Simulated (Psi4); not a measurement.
**Property calculation, with input and output: CH6Al (charge −1)**

- system: CH6Al, charge −1, SMILES [H][Al-]([H])([H])[CH3]
- method: PBE/cc-pVQZ, RKS (Psi4 1.11)

The geometry comes from this level: GFN2-xTB.

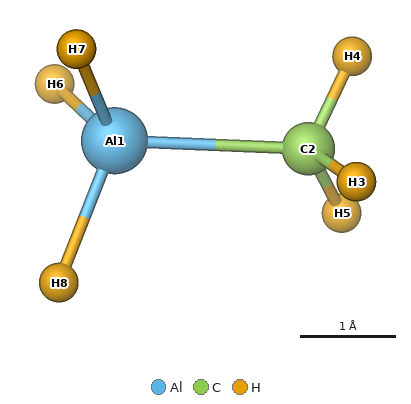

Figure 1. The structure (ball-and-stick view, seen at a tilt; atoms are numbered from 1 in the order of the input). Sticks mark near contacts. Bond lengths as drawn: Al–C 2.05 Å, Al–H 1.62 to 1.63 Å and C–H 1.10 Å.

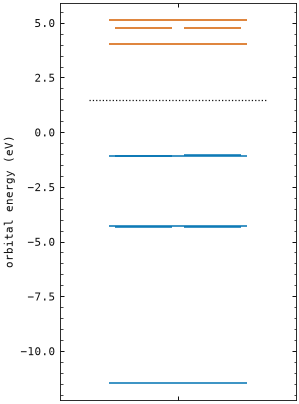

Figure 2. Orbital energies near the frontier; the dotted line parts filled from empty levels, and levels within 0.02 eV of each other stand side by side. Highest filled −1.07 eV, lowest empty 4.01 eV, 5.08 eV apart.

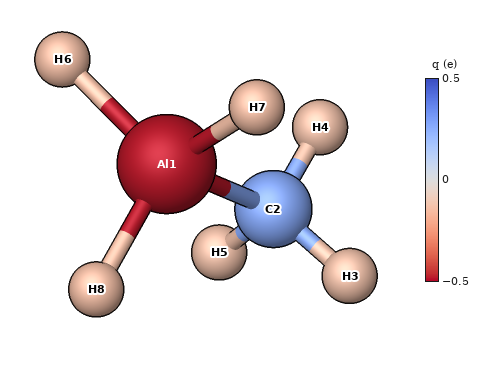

Figure 3. Löwdin charges, as the colour of each atom (ball-and-stick view, seen at a tilt; atoms are numbered from 1 in the order of the input). By element: Al −0.48, C +0.26 and H −0.14 to −0.12 e.

These pictures come from the run below.

### Input file (calc.py)
```python
import psi4

psi4.set_memory('1600 MB')
psi4.set_num_threads(1)
psi4.set_output_file('run.log', False)

m = psi4.geometry("""
-1 1
Al    -0.002930     0.003230    -0.986600
C      0.001260    -0.004150     1.062630
H     -1.002810     0.060270     1.507470
H      0.563690     0.833970     1.501810
H      0.450090    -0.909220     1.499150
H      1.528860    -0.014950    -1.530090
H     -0.750450     1.341990    -1.520820
H     -0.787700    -1.311140    -1.533550
symmetry c1
""")

psi4.set_options({
    'basis': 'cc-pVQZ',
    'puream': True,
    'scf_type': 'df',
    'dft_radial_points': 99,
    'dft_spherical_points': 590,
})

e_tot, wfn = psi4.energy('pbe', return_wfn=True)
psi4.oeprop(wfn, 'DIPOLE', 'QUADRUPOLE', 'MULLIKEN_CHARGES', 'LOWDIN_CHARGES', title='PBE')
print(f'pbe energy: {e_tot:.10f} Eh')
```

Run as:
```bash
python calc.py
```

### What the program printed
```
h
    h
    h

    -----------------------------------------------------------------------

    Memory:     1.5 GiB
    Threads:    1
                ecpint, einsums, f̶o̶r̶t̶e̶, gauxc, gcp, g̶d̶m̶a̶, geometric, g̶p̶u̶_̶d̶f̶c̶c̶,
                i̶n̶t̶e̶g̶r̶a̶t̶o̶r̶x̶x̶, i̶p̶i̶, libefp, m̶d̶i̶, m̶p̶2̶d̶, m̶r̶c̶c̶, ooo,
                o̶p̶e̶n̶f̶e̶r̶m̶i̶o̶n̶p̶s̶i̶4̶, pcmsolver, p̶s̶i̶4̶f̶o̶c̶k̶c̶i̶, p̶s̶i̶x̶a̶s̶,
                p̶y̶e̶i̶n̶s̶u̶m̶s̶, r̶e̶s̶p̶, s̶i̶m̶i̶n̶t̶, s̶n̶s̶m̶p̶2̶,
                v̶2̶r̶d̶m̶_̶c̶a̶s̶s̶c̶f̶

   => Loading Basis Set <=

    Name: CC-PVQZ
    Role: ORBITAL
    Keyword: BASIS

         ---------------------------------------------------------
                                   SCF
                              RKS Reference
                        1 Threads,   1525 MiB Core
         ---------------------------------------------------------

  ==> Geometry <==

    Molecular point group: c1
    Full point group: C1

    Geometry (in Angstrom), charge = -1, multiplicity = 1:

       Center              X                  Y                   Z               Mass
    ------------   -----------------  -----------------  -----------------  -----------------
         AL          -0.001547702623     0.002379925535    -0.676906042991    26.981538530000
         C            0.002642297377    -0.005000074465     1.372323957009    12.000000000000
         H           -1.001427702623     0.059419925535     1.817163957009     1.007825032230
         H            0.565072297377     0.833119925535     1.811503957009     1.007825032230
         H            0.451472297377    -0.910070074465     1.808843957009     1.007825032230
         H            1.530242297377    -0.015800074465    -1.220396042991     1.007825032230
         H           -0.749067702623     1.341139925535    -1.211126042991     1.007825032230
         H           -0.786317702623    -1.311990074465    -1.223856042991     1.007825032230

  Running in c1 symmetry.

  Rotational constants: A =      1.65727  B =      0.30950  C =      0.30946 [cm^-1]
  Rotational constants: A =  49683.62846  B =   9278.60640  C =   9277.45183 [MHz]
  Nuclear repulsion =   55.212214517697362

  Charge       = -1
  Multiplicity = 1
  Electrons    = 26
  Nalpha       = 13
  Nbeta        = 13

  ==> Algorithm <==

  SCF Algorithm Type is DF.
  DIIS enabled.
  MOM disabled.
  Fractional occupation disabled.
  Guess Type is SAD.
  Energy threshold   = 1.00e-06
  Density threshold  = 1.00e-06
  Integral threshold = 1.00e-12

  ==> Primary Basis <==

  Basis Set: CC-PVQZ
    Blend: CC-PVQZ
    Number of shells: 92
    Number of basis functions: 294
    Number of Cartesian functions: 354
    Spherical Harmonics?: true
    Max angular momentum: 4

  ==> DFT Potential <==

   => LibXC <=

    Version 7.1.2

   => Composite Functional: PBE <=

    PBE GGA Exchange-Correlation Functional

    Deriv               =              1
    GGA                 =           TRUE
    Meta                =          FALSE

    Exchange Hybrid     =          FALSE
    MP2 Hybrid          =          FALSE

   => Exchange Functionals <=

    1.0000     XC_GGA_X_PBE

   => Correlation Functionals <=

    1.0000     XC_GGA_C_PBE

   => LibXC Density Thresholds  <==

    XC_GGA_C_PBE:  1.00E-12
    XC_GGA_X_PBE:  1.00E-15

   => Molecular Quadrature <=

    Radial Scheme          =       TREUTLER
    Pruning Scheme         =           NONE
    Nuclear Scheme         =       TREUTLER

    Blocking Scheme        =         OCTREE
    BS radius alpha        =              1
    Pruning alpha          =              1
    Radial Points          =             99
    Spherical Points       =            590
    Total Points           =         447498
    Total Blocks           =           3219
    Max Points             =            256
    Max Functions          =            293
    Weights Tolerance      =       1.00E-15

   => Loading Basis Set <=

    Name: (CC-PVQZ AUX)
    Role: JKFIT
    Keyword: DF_BASIS_SCF

  ==> Integral Setup <==

  DFHelper Memory: AOs need 0.368 GiB; user supplied 0.368 GiB.
  SCF_SUBTYPE=INCORE selected. In-core MEM_DF algorithm will be used.
  Using in-core AOs.

  ==> MemDFJK: Density-Fitted J/K Matrices <==

    J tasked:                   Yes
    K tasked:                    No
    wK tasked:                   No
    Memory [MiB]:               376
    Algorithm:                 Core
    Schwarz Cutoff:           1E-12
    Mask sparsity (%):       4.6786
    Fitting Condition:        1E-10

   => Auxiliary Basis Set <=

  Basis Set: (CC-PVQZ AUX)
    Blend: CC-PVQZ-JKFIT
    Number of shells: 146
    Number of basis functions: 560
    Number of Cartesian functions: 729
    Spherical Harmonics?: true
    Max angular momentum: 5

  Cached 25.0% of DFT collocation blocks in 0.679 [GiB].

  Minimum eigenvalue in the overlap matrix is 7.2283752133E-05.
  Reciprocal condition number of the overlap matrix is 8.5038882176E-06.
    Using symmetric orthogonalization.

  ==> Pre-Iterations <==

  SCF Guess: Superposition of Atomic Densities via on-the-fly atomic UHF (no occupation information).

   -------------------------
    Irrep   Nso     Nmo
   -------------------------
     A        294     294
   -------------------------
    Total     294     294
   -------------------------

  ==> Iterations <==

                           Total Energy        Delta E     RMS |[F,P]|

   @DF-RKS iter SAD:  -283.26120508666327   -2.83261e+02   0.00000e+00
   @DF-RKS iter   1:  -283.43972080232783   -1.78516e-01   3.37680e-03 DIIS/ADIIS
   @DF-RKS iter   2:  -281.81283336017947    1.62689e+00   5.13233e-03 DIIS/ADIIS
   @DF-RKS iter   3:  -283.92691825379586   -2.11408e+00   8.93934e-04 DIIS/ADIIS
   @DF-RKS iter   4:  -283.98221999064754   -5.53017e-02   2.49711e-04 DIIS/ADIIS
   @DF-RKS iter   5:  -283.98737673578069   -5.15675e-03   4.17291e-05 DIIS
   @DF-RKS iter   6:  -283.98748155420481   -1.04818e-04   1.61973e-05 DIIS
   @DF-RKS iter   7:  -283.98749796829492   -1.64141e-05   4.21488e-06 DIIS
   @DF-RKS iter   8:  -283.98749873614616   -7.67851e-07   5.47375e-07 DIIS
  Energy and wave function converged.

  ==> Post-Iterations <==

   Electrons on quadrature grid:
      Ntotal   =   26.0000000658 ; deviation = 6.576e-08

    Orbital Energies [Eh]
    ---------------------

    Doubly Occupied:

       1A    -55.123276     2A     -9.668962     3A     -3.676651
       4A     -2.279033     5A     -2.279028     6A     -2.278690
       7A     -0.420950     8A     -0.159074     9A     -0.158935
      10A     -0.156879    11A     -0.040165    12A     -0.039270
      13A     -0.039195

    Virtual:

      14A      0.147297    15A      0.174577    16A      0.174622
      17A      0.187766    18A      0.228838    19A      0.237855
      20A      0.238033    21A      0.246306    22A      0.246417
      23A      0.280545    24A      0.280583    25A      0.289638
      26A      0.303636    27A      0.343878    28A      0.344107
      29A      0.362376    30A      0.401877    31A      0.401994
      32A      0.459589    33A      0.479570    34A      0.486219
      35A      0.486265    36A      0.525127    37A      0.525465
      38A      0.527382    39A      0.580171    40A      0.589285
      41A      0.589580    42A      0.619959    43A      0.620049
      44A      0.648042    45A      0.687240    46A      0.687309
      47A      0.696725    48A      0.731463    49A      0.738608
      50A      0.738796    51A      0.763452    52A      0.794936
      53A      0.813799    54A      0.813961    55A      0.828856
      56A      0.893499    57A      0.893676    58A      0.920303
      59A      0.932115    60A      0.932429    61A      0.967474
      62A      0.968368    63A      1.010701    64A      1.055569
      65A      1.059704    66A      1.060004    67A      1.100382
      68A      1.109533    69A      1.109710    70A      1.131617
      71A      1.141471    72A      1.141758    73A      1.188709
      74A      1.189313    75A      1.194420    76A      1.226309
      77A      1.310202    78A      1.310734    79A      1.486784
      80A      1.487284    81A      1.529252    82A      1.593052
      83A      1.593384    84A      1.599066    85A      1.639875
      86A      1.640120    87A      1.695459    88A      1.695777
      89A      1.716644    90A      1.753840    91A      1.757344
      92A      1.758021    93A      1.790054    94A      1.790301
      95A      1.853799    96A      1.878826    97A      1.879711
      98A      1.894087    99A      1.904706   100A      1.942972
     101A      1.943119   102A      1.970118   103A      1.979748
     104A      1.979919   105A      2.004671   106A      2.083060
     107A      2.083514   108A      2.098488   109A      2.117617
     110A      2.134469   111A      2.135446   112A      2.210705
     113A      2.210877   114A      2.255836   115A      2.307487
     116A      2.341065   117A      2.371412   118A      2.371817
     119A      2.404254   120A      2.404608   121A      2.419184
     122A      2.431202   123A      2.431257   124A      2.468713
     125A      2.485776   126A      2.486054   127A      2.514491
     128A      2.636378   129A      2.637310   130A      2.655440
     131A      2.655829   132A      2.662317   133A      2.703798
     134A      2.721453   135A      2.744784   136A      2.745162
     137A      2.789276   138A      2.789797   139A      2.836744
     140A      2.861328   141A      2.861945   142A      3.001369
     143A      3.001428   144A      3.027364   145A      3.053030
     146A      3.088084   147A      3.090696   148A      3.091123
     149A      3.109003   150A      3.109193   151A      3.241150
     152A      3.272622   153A      3.284956   154A      3.311946
     155A      3.312234   156A      3.349555   157A      3.350991
     158A      3.413135   159A      3.414191   160A      3.522522
     161A      3.527790   162A      3.529347   163A      3.561741
     164A      3.589998   165A      3.806307   166A      3.806528
     167A      3.896804   168A      4.000469   169A      4.001194
     170A      5.245269   171A      5.246100   172A      5.382717
     173A      5.383299   174A      5.437641   175A      5.501989
     176A      5.644436   177A      5.687027   178A      5.687529
     179A      5.916907   180A      5.917036   181A      5.943335
     182A      5.967905   183A      5.968240   184A      5.997960
     185A      5.998113   186A      6.022620   187A      6.041280
     188A      6.041848   189A      6.064054   190A      6.093336
     191A      6.134380   192A      6.137484   193A      6.137975
     194A      6.153213   195A      6.187968   196A      6.188244
     197A      6.203283   198A      6.214125   199A      6.215361
     200A      6.249215   201A      6.249500   202A      6.268566
     203A      6.317532   204A      6.318275   205A      6.321659
     206A      6.370110   207A      6.373481   208A      6.373665
     209A      6.432582   210A      6.432799   211A      6.532126
     212A      6.533472   213A      6.566596   214A      6.579245
     215A      6.627783   216A      6.738447   217A      6.739373
     218A      6.849027   219A      6.849439   220A      6.850140
     221A      6.998478   222A      7.424283   223A      7.424397
     224A      7.488035   225A      7.488644   226A      7.520560
     227A      7.568880   228A      7.569040   229A      7.638123
     230A      7.644292   231A      7.748185   232A      7.751035
     233A      7.751276   234A      7.792911   235A      7.805849
     236A      7.806695   237A      7.845000   238A      7.845378
     239A      7.906113   240A      7.960806   241A      8.012274
     242A      8.012867   243A      8.026900   244A      8.133889
     245A      8.134203   246A      8.157121   247A      8.157903
     248A      8.192933   249A      8.221989   250A      8.253891
     251A      8.254443   252A      8.297429   253A      8.299343
     254A      8.300495   255A      8.334094   256A      8.334751
     257A      8.393008   258A      8.425957   259A      8.426306
     260A      8.444840   261A      8.627095   262A      8.627589
     263A      8.671535   264A      8.682877   265A      8.683852
     266A      8.724577   267A      8.769917   268A      8.770888
     269A      8.810240   270A      8.924603   271A      8.925821
     272A      9.007060   273A      9.007829   274A      9.031349
     275A      9.038495   276A      9.039774   277A      9.043283
     278A      9.774149   279A      9.814618   280A      9.814931
     281A      9.955889   282A     10.063932   283A     10.064647
     284A     10.314240   285A     10.315899   286A     10.336731
     287A     10.468536   288A     11.052413   289A     12.142820
     290A     12.230271   291A     12.231918   292A     12.316404
     293A     12.319914   294A     25.318413

    Final Occupation by Irrep:
              A
    DOCC [    13 ]
    NA   [    13 ]
    NB   [    13 ]

  @DF-RKS Final Energy:  -283.98749873614616

   => Energetics <=

    Nuclear Repulsion Energy =             55.2122145176973618
    One-Electron Energy =                -507.0955362406068616
    Two-Electron Energy =                 194.1447442804999355
    DFT Exchange-Correlation Energy =     -26.2489212937365899
    Empirical Dispersion Energy =           0.0000000000000000
    VV10 Nonlocal Energy =                  0.0000000000000000
    Total Energy =                       -283.9874987361461649

Computation Completed

Properties will be evaluated at   0.000000,   0.000000,   0.000000 [a0]

Properties computed using the SCF density matrix

 Multipole Moments:

 ------------------------------------------------------------------------------------
     Multipole            Electronic (a.u.)      Nuclear  (a.u.)        Total (a.u.)
 ------------------------------------------------------------------------------------

 L = 1.  Multiply by 2.5417464519 to convert [e a0] to [Debye]
 Dipole X            :         -0.0100827            0.0107855            0.0007028
 Dipole Y            :          0.0030100           -0.0061262           -0.0031162
 Dipole Z            :         -1.1519560            2.2984719            1.1465159
 Magnitude           :                                                    1.1465203

 ------------------------------------------------------------------------------------

	total time  =         67 seconds =       1.12 minutes

Properties will be evaluated at   0.000000,   0.000000,   0.000000 [a0]

Properties computed using the PBE density matrix

 Multipole Moments:

 ------------------------------------------------------------------------------------
     Multipole            Electronic (a.u.)      Nuclear  (a.u.)        Total (a.u.)
 ------------------------------------------------------------------------------------

 L = 1.  Multiply by 2.5417464519 to convert [e a0] to [Debye]
 Dipole X            :         -0.0100827            0.0107855            0.0007028
 Dipole Y            :          0.0030100           -0.0061262           -0.0031162
 Dipole Z            :         -1.1519560            2.2984719            1.1465159
 Magnitude           :                                                    1.1465203

 L = 2.  Multiply by 1.3450342976 to convert [e a0^2] to [Debye ang]
 Quadrupole XX       :        -42.3342456           18.0235351          -24.3107105
 Quadrupole XY       :         -0.0150289            0.0111707           -0.0038581
 Quadrupole XZ       :         -0.2145182            0.2069243           -0.0075938
 Quadrupole YY       :        -42.3296740           18.0206452          -24.3090288
 Quadrupole YZ       :          0.3267770           -0.3229395            0.0038375
 Quadrupole ZZ       :       -140.2925111          112.7236105          -27.5689006
 Traceless XX        :         32.6512313          -31.5657285            1.0855028
 Traceless YY        :         32.6558029          -31.5686184            1.0871845
 Traceless ZZ        :        -65.3070342           63.1343469           -2.1726873

 ------------------------------------------------------------------------------------
  Mulliken Charges: (a.u.)
   Center  Symbol    Alpha    Beta     Spin     Total
       1    AL     6.27011  6.27011  0.00000  0.45977
       2     C     3.38246  3.38246  0.00000 -0.76492
       3     H     0.47763  0.47763  0.00000  0.04473
       4     H     0.47756  0.47756  0.00000  0.04488
       5     H     0.47764  0.47764  0.00000  0.04473
       6     H     0.63837  0.63837  0.00000 -0.27675
       7     H     0.63773  0.63773  0.00000 -0.27547
       8     H     0.63849  0.63849  0.00000 -0.27698

   Total alpha = 13.00000, Total beta = 13.00000, Total charge = -1.00000

  Lowdin Charges: (a.u.)
   Center  Symbol    Alpha    Beta     Spin     Total
       1    AL     6.73995  6.73995  0.00000 -0.47990
       2     C     2.87213  2.87213  0.00000  0.25573
       3     H     0.56199  0.56199  0.00000 -0.12398
       4     H     0.56159  0.56159  0.00000 -0.12317
       5     H     0.56176  0.56176  0.00000 -0.12352
       6     H     0.56747  0.56747  0.00000 -0.13494
       7     H     0.56757  0.56757  0.00000 -0.13514
       8     H     0.56754  0.56754  0.00000 -0.13507

  Total alpha = 13.00000, Total beta = 13.00000, Total charge = -1.00000
```

### Standard output
```
pbe energy: -283.9874987361 Eh
```

### Results in brief

```json
{"quantity": "outcome", "value": "converged"}
{"quantity": "total energy", "value": "−283.987499 hartree"}
{"quantity": "basis functions", "value": "294"}
{"quantity": "HOMO", "value": "−1.07 eV"}
{"quantity": "LUMO", "value": "4.01 eV"}
{"quantity": "hardware", "value": "1 thread of Intel Xeon (Sapphire Rapids), 64 GiB of memory available, shared host"}
{"quantity": "wall time", "value": "69 s"}
{"quantity": "peak memory", "value": "1.4 GiB"}
```
